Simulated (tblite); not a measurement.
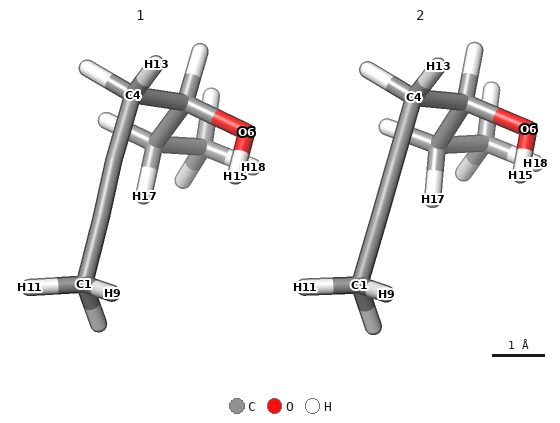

Two geometries of C$_{7}$H$_{12}$O, drawn at one scale. One is the start of a relaxation, the other its converged end. A stick model, seen from a free direction.

All numbers below come from GFN2-xTB geometry optimisation, gas phase in tblite. 

Which geometry has the lower energy?

Structure 1 is the relaxed one. An H atom moves most after the best rigid fit: 0.21 Å. By element the largest moves are H 0.21 Å, C 0.15 Å, O 0.09 Å. Near-neighbour distances that change, for instance: C–C 1.474 → 1.451 Å, C–H 1.115 → 1.094 Å, H–O 0.981 → 0.966 Å, C–O 1.423 → 1.409 Å. Bond angles that change, for instance: C–C–C 114.2° → 111.0°, C–C–H 107.6° → 109.9°, C–C–C 178.5° → 176.3°. The energy falls by 0.074 eV in 85 geometry steps. The run took 0.54 s on 1 thread of Arm Neoverse V1, on a shared host.
